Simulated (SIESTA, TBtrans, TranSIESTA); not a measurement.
# Green-function transport: 1,3-propanediamine between two Cu chains

Aim: the current through 1,3-propanediamine between two Cu chains as the bias grows, with the potential solved under bias. The current runs along the third cell vector; the first and last atoms are layers of the leads.

Main program and level: SIESTA 5.4.2, TranSIESTA 5.4.2 and TBtrans 5.4.2; PBEsol, numerical atomic orbitals (SZP), PseudoDojo norm-conserving files converted to PSML; Green functions with half-infinite leads, in the first sound run; inputs show where later runs differ.

In doubt: a PseudoDojo file used here is known to give poor structures and forces, which bears on pressures, cells, forces and phonons.

### 1. The starting structure

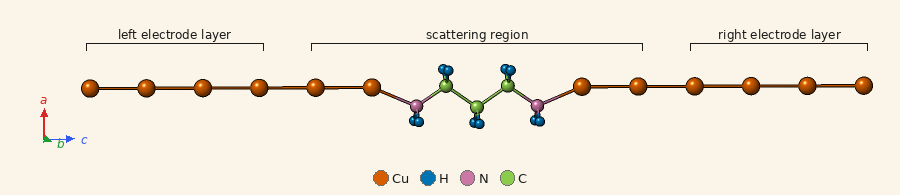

The cell as given, from the side, with the c axis across the page (copper orange, hydrogen blue, nitrogen pink, carbon green).

The cell holds 27 atoms: 12 Cu, 10 H, 2 N and 3 C. Cell: a = 9.435 Å, b = 9.000 Å, c = 33.863 Å, α = 90.0°, β = 90.0°, γ = 90.0°. Regions: left electrode layer, 4 atoms (4 Cu); scattering region, 19 atoms (4 Cu, 10 H, 2 N and 3 C); right electrode layer, 4 atoms (4 Cu). Vacuum lies along a and b. The structure's axis is c.

Structure file:

```xyz
27
Lattice="9.4353 0.0000 0.0000 0.0000 9.0000 0.0000 0.0000 0.0000 33.8632" Properties=species:S:1:pos:R:3
Cu    4.7177    4.5000    1.1500
Cu    4.7177    4.5000    3.4500
Cu    4.7177    4.5000    5.7500
Cu    4.7177    4.5000    8.0500
Cu    4.7177    4.5000   10.3500
Cu    4.7177    4.5000   12.6500
H     3.3381    3.6858   14.4638
H     3.3381    5.3142   14.4638
N     3.9516    4.5000   14.4650
H     5.4192    3.6177   15.6604
H     5.4192    5.3823   15.6604
C     4.7701    4.5000   15.6732
H     3.2500    3.6170   16.9316
H     3.2500    5.3830   16.9316
C     3.9021    4.5000   16.9316
C     4.7701    4.5000   18.1900
H     5.4192    5.3823   18.2028
H     5.4192    3.6177   18.2028
N     3.9516    4.5000   19.3982
H     3.3381    5.3142   19.3994
H     3.3381    3.6858   19.3994
Cu    4.7177    4.5000   21.2132
Cu    4.7177    4.5000   23.5132
Cu    4.7177    4.5000   25.8132
Cu    4.7177    4.5000   28.1132
Cu    4.7177    4.5000   30.4132
Cu    4.7177    4.5000   32.7132
```

### 2. Bulk run of the lead

The half-infinite leads enter through self-energies, which come from the Hamiltonian of one bulk principal layer. This run also gives the lead's Fermi level, to which the junction is matched.

ELEC.fdf reads:

```
SystemLabel ELEC
NumberOfAtoms 4
NumberOfSpecies 4
%block ChemicalSpeciesLabel
  1 29 Cu
  2 1 H
  3 7 N
  4 6 C
%endblock ChemicalSpeciesLabel
LatticeConstant 1.0 Ang
%block LatticeVectors
  9.435306 0.000000 0.000000
  0.000000 9.000000 0.000000
  0.000000 0.000000 9.200000
%endblock LatticeVectors
AtomicCoordinatesFormat Ang
%block AtomicCoordinatesAndAtomicSpecies
  4.717653 4.500000 1.150000 1
  4.717653 4.500000 3.450000 1
  4.717653 4.500000 5.750000 1
  4.717653 4.500000 8.050000 1
%endblock AtomicCoordinatesAndAtomicSpecies
XC.Functional GGA
XC.Authors PBEsol
PAO.BasisSize SZP
PAO.EnergyShift 0.01 Ry
PAO.SplitNorm 0.15
Mesh.Cutoff 300 Ry
ElectronicTemperature 300 K
Spin non-polarized
MaxSCFIterations 200
SCF.MustConverge true
SCF.DM.Tolerance 0.0001
SCF.H.Tolerance 0.001 eV
SCF.Mixer.Method Pulay
SCF.Mixer.Weight 0.1
SCF.Mixer.History 10
WriteMullikenPop 1
%block kgrid.MonkhorstPack
  1 0 0 0.0
  0 1 0 0.0
  0 0 34 0.0
%endblock kgrid.MonkhorstPack
Diag.ParallelOverK true
TS.HS.Save true
TS.DE.Save true
```

Command:

```sh
$ OMP_NUM_THREADS=1 mpirun -n 2 siesta ELEC.fdf > main.lead.out
```

The program printed:

```text
[set-up: chosen lines alone; mixer, timer, moment and ruler lines and repeats of a warning are left out throughout]
                           *  WELCOME TO SIESTA  *
reinit: Reading from file ELEC.fdf
reinit: System Label: ELEC
Semicore shell(s) with  8 electrons included in the valence for Cu
%block PAO.Basis                 # Define Basis set
# WARNING: This information might be incomplete!
Cu                    5                    # Species label, number of l-shells
 n=3   0   1                         # n, l, Nzeta
   2.152
   1.000
 n=4   0   1                         # n, l, Nzeta
   6.254
   1.000
 n=3   1   1                         # n, l, Nzeta
   2.388
   1.000
 n=4   1   1                         # n, l, Nzeta
   6.254
   1.000
 n=3   2   1                         # n, l, Nzeta
   4.057
   1.000
H                     1                    # Species label, number of l-shells
 n=1   0   1 P   1                   # n, l, Nzeta, Polarization, NzetaPol
   5.254
   1.000
N                     2                    # Species label, number of l-shells
 n=2   0   1                         # n, l, Nzeta
   3.944
   1.000
 n=2   1   1 P   1                   # n, l, Nzeta, Polarization, NzetaPol
   4.772
   1.000
C                     2                    # Species label, number of l-shells
 n=2   0   1                         # n, l, Nzeta
   4.484
   1.000
 n=2   1   1 P   1                   # n, l, Nzeta, Polarization, NzetaPol
   5.414
   1.000
%endblock PAO.Basis
siesta: System type = chain
initatomlists: Number of atoms, orbitals, and projectors:      4    52    72
redata: Spin configuration                          = none
redata: Mesh Cutoff                                 =   300.0000 Ry
redata: Max. number of SCF Iter                     =      200
Total number of electrons:    76.000000
siesta: k-grid: Number of k-points = 18
Attempting to read DM from file... Failed...
InitMesh: MESH = 100 x 96 x 96 = 921600
InitMesh: Mesh cutoff (required, used) =   300.000   300.932 Ry
[...]
iscf     Eharris(eV)        E_KS(eV)     FreeEng(eV)     dDmax    Ef(eV) dHmax(eV)
   scf:    1   -20079.002946   -20431.571983   -20431.651585  1.022026  2.163034 52.572183
   scf:    2   -20659.343782   -20594.744995   -20594.782280  0.653497 -1.413231  9.874272
   scf:    3   -20601.768514   -20598.840618   -20598.881749  0.110247 -2.277851  4.664535
   scf:    4   -20598.421930   -20599.614994   -20599.626188  0.157518 -3.553724  2.447316
   scf:    5   -20599.843698   -20599.734464   -20599.751857  0.012125 -3.419965  1.962197
   scf:    6   -20599.963912   -20599.936764   -20599.968746  0.050387 -3.001350  0.086631
   scf:    7   -20599.931721   -20599.934514   -20599.966925  0.003033 -2.979027  0.200400
   scf:    8   -20599.938029   -20599.937377   -20599.969117  0.007120 -3.025196  0.030067
mix: Pulay -- inversion failed, > SVD [rank/size] 5 / 7
   scf:    9   -20599.937182   -20599.937307   -20599.969169  0.001101 -3.018110  0.006492
   scf:   10   -20599.937317   -20599.937312   -20599.969169  0.000045 -3.018146  0.006441
   scf:   11   -20599.937326   -20599.937319   -20599.969169  0.000035 -3.018305  0.005756
   scf:   12   -20599.937443   -20599.937389   -20599.969158  0.000556 -3.022323  0.014843
   scf:   13   -20599.937342   -20599.937367   -20599.969168  0.000236 -3.020722  0.006712
   scf:   14   -20599.937343   -20599.937356   -20599.969171  0.000224 -3.019515  0.000324
   scf:   15   -20599.937357   -20599.937356   -20599.969171  0.000012 -3.019501  0.000303
SCF Convergence by DM+H criterion
max |DM_out - DM_in|         :     0.0000123084
max |H_out - H_in|      (eV) :     0.0003034534
SCF cycle converged after 15 iterations
[...]
siesta: E_KS(eV) =           -20599.9374
[...]
Max    0.000000    constrained
[...]
siesta: Final energy (eV):
siesta:  Band Struct. =   -2767.367303
siesta:       Kinetic =    9538.240290
siesta:       Hartree =   17671.891053
siesta:         Edftu =       0.000000
siesta:       Eso     =       0.000000
siesta:    Ext. field =       0.000000
siesta:         Exch. =   -2385.226400
siesta:         Corr. =    -134.977467
siesta:     Bulk bias =       0.000000
siesta:   Exch.-corr. =   -2520.203867
siesta:  Ion-electron =  -45032.574468
siesta:       Ion-ion =    -257.290365
siesta:       Ekinion =       0.000000
siesta: D3 dispersion =       0.000000
siesta:         Total =  -20599.937356
siesta:         Fermi =      -3.019501
[...]
WARNING: BASIS_ENTHALPY and BASIS_HARRIS_ENTHALPY files are deprecated. They will be removed in future releases.
[...]
Mulliken Atomic Populations:
Atom #   charge [q] valence [e]  Species
     1    -0.000000   19.000000  Cu
     2     0.000000   19.000000  Cu
     3    -0.000000   19.000000  Cu
     4     0.000000   19.000000  Cu
--------------------
 Total     0.000000
[...]
Job completed
Job completed
```

It took 6.1 s on 2 MPI ranks of Arm Neoverse V2, shared host; peak memory 0.44 GiB.

Numbers from this step:

- free energy: -20599.9692 eV
- Fermi energy: -3.020 eV
- orbitals: 52
- largest coupling past the next principal layer: 0 eV

SIESTA lists orbital radii in bohr. The longest on the lead's atoms, 6.25 bohr, is 3.31 Å, so two such orbitals overlap up to 6.62 Å; the nearest atoms of layers two apart are 11.50 Å apart. The projectors of the pseudopotentials let the Hamiltonian reach a little farther than the overlap.

A principal layer may touch only the next one. The stored Hamiltonian has no element past the next layer.

[end of part 1 of 4]

[Logs are printed without paths, hosts, clocks, repeated set-up lines and the standing remarks that a program may print on its own settings, such as how far it seeks lower states.]

[Hosts, paths, dates, database ids (printed as entryN), source tags and the programs' standing remarks are cut or masked in the printed files.]

[The hand estimate by Mott's formula is printed only where it lies within 25 % of the full integral.]
